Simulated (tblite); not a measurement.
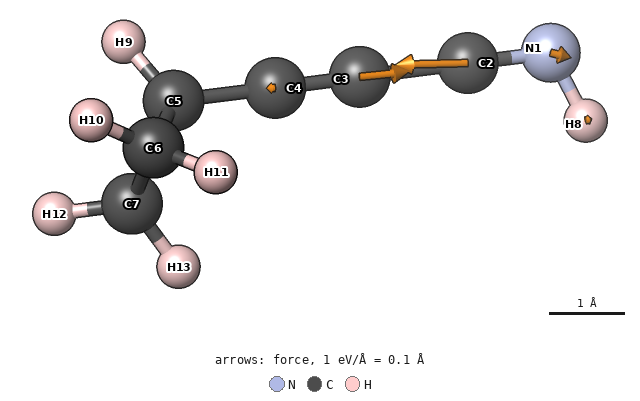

Starting geometry of C₆H₆N (multiplicity 2) with the computed forces as orange arrows. A ball-and-stick model, seen at a tilt.

Theory: GFN2-xTB geometry optimisation, gas phase (tblite 0.8.0). 

Is this structure relaxed? If not, where do the atoms go?

Answer. It isn't relaxed: the largest force vector, on C2, is 10.39 eV/Å. The final displacements have little in common with the starting forces (cosine between the two patterns 0.16). Over 79 geometry steps the energy falls by 27.6 kcal/mol. The atom that moves furthest after the best rigid fit is H8 (0.49 Å). By element the largest moves are H 0.49 Å, C 0.33 Å, N 0.25 Å. Near-neighbour distances that change, for instance: C2–C3 1.531 → 1.311 Å, N1–C2 1.183 → 1.228 Å, C3–C4 1.207 → 1.240 Å, C4–C5 1.438 → 1.414 Å. Among the angles between lasting bonds that change: N1–C2–C3 178.6° → 152.9°, C2–C3–C4 178.4° → 163.5°, C3–C4–C5 178.3° → 164.9°.

The GFN2-xTB geometry optimisation behind this (13 atoms in its input) took 0.8 s (wall time) on one thread of Intel Xeon at 2.7 GHz, with a peak memory of 0.18 GiB. The host was shared with other jobs, which can slow a run.
